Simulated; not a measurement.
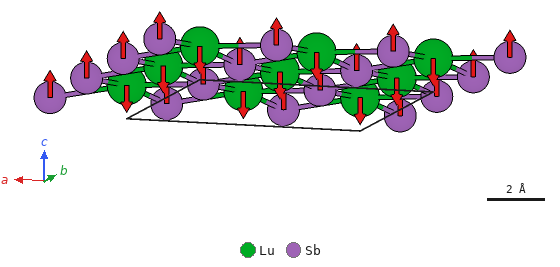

A relaxation of a slab of composition LuSb. The starting structure is drawn; red arrows show the displacements (the part carried along by the change of the cell is left out), 10 times their true length.

A ball-and-stick model of the 2 × 2 repeat of the cell, outlined in the plane, without the vacuum, seen from a free direction.

Theory: DFT PBE+D3(BJ), scalar-relativistic, plane waves, PAW. (plane-wave cutoff 420 eV; k-point mesh 10 × 10 × 1; occupations gaussian; smearing width 0.1 eV; no spin polarisation; cell and atoms relaxed; force threshold 0.005 eV/Å; at most 80 steps)

### What did the optimiser do to the structure, and how much energy did it gain?

The largest moves relative to the cell and the layer's centre, 0.10 Å, are those of Lu and Sb atoms. By element the largest moves are Lu 0.10 Å, Sb 0.10 Å. In the plane the drawn cell goes a 8.641 → 8.259 Å (−4.4 %), b 8.641 → 8.259 Å (−4.4 %). Some distances before and after: Lu–Sb 3.061 → 2.920 Å. Among the angles between lasting bonds that change: Sb–Lu–Sb 172.5° → 180.0°, Lu–Sb–Lu 172.5° → 180.0°. Over 3 accepted moves (4 points after the start) the energy falls by 0.194 eV per cell of the calculation. Largest force component: 0.22 eV/Å at the start, 0.00052 eV/Å at the end. The SCF was repeated once at an unchanged geometry on a basis and grid sized afresh for the cell, which shifted the energy by 1.1 meV per cell of the calculation at most.

Timing: the PBE+D3(BJ) cell relaxation behind this (2 atoms in its input) took 71 s (wall time) on 2 threads of Arm Neoverse V2, with a peak memory of 0.75 GiB. Command: `dft run input.yaml --threads 2 --pin off --max-ram 5632MiB --backend cpu --events-out ev --progress --plain --runs-dir out`. The host was shared with other jobs. The program was a development build.
